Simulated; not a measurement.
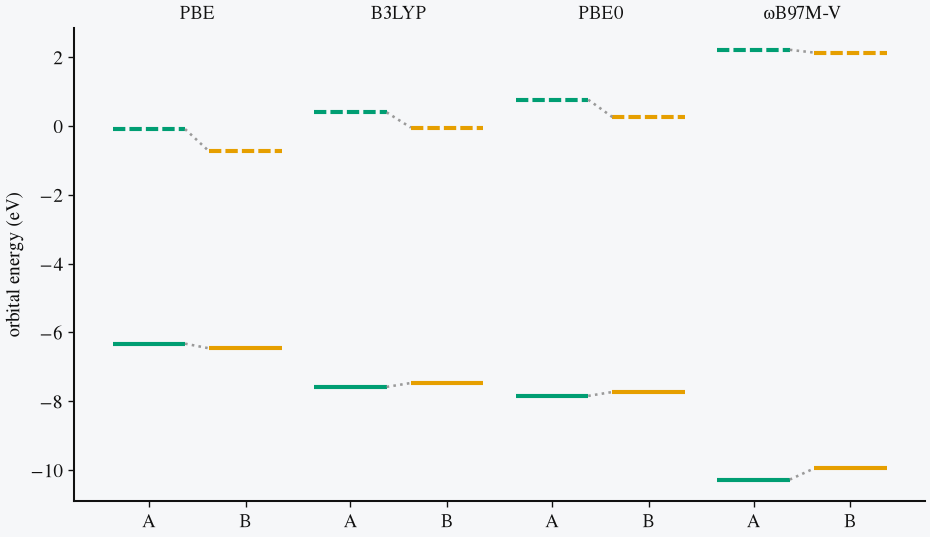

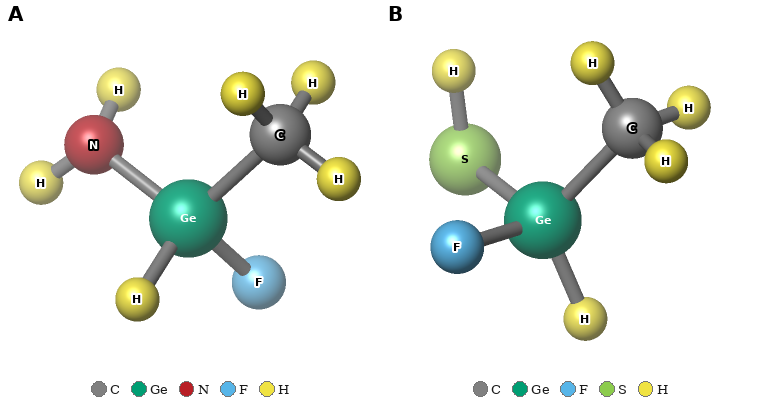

One change: A, CH₆FGeN (SMILES [CH3][Ge@@H]([NH2])[F]), becomes B, CH₅FGeS (SMILES [CH3][Ge@@H]([F])[SH]). NH₂ on Ge is replaced by SH. HOMO (solid) and LUMO (dashed) computed in def2-TZVPP at PBE0-D4/def2-TZVP geometries, both minima by their frequencies, gas phase. Empty levels above zero depend strongly on the basis.

What does the change do to HOMO and LUMO?

Answer. PBE: the HOMO falls by 0.14 eV, the LUMO falls by 0.65 eV, and the separation goes from 6.24 to 5.72 eV. B3LYP: the HOMO rises by 0.11 eV, the LUMO falls by 0.44 eV, and the separation goes from 7.98 to 7.42 eV. PBE0: the HOMO rises by 0.11 eV, the LUMO falls by 0.50 eV, and the separation goes from 8.61 to 7.99 eV. ωB97M-V: the HOMO rises by 0.32 eV, the LUMO falls by 0.08 eV, and the separation goes from 12.49 to 12.09 eV.

Do the functionals agree on the effect?

Answer. Not on every direction; the HOMO shift lies between −0.14 and 0.32 eV and the LUMO shift between −0.65 and −0.08 eV, while the separations themselves differ by up to 6.4 eV between functionals.
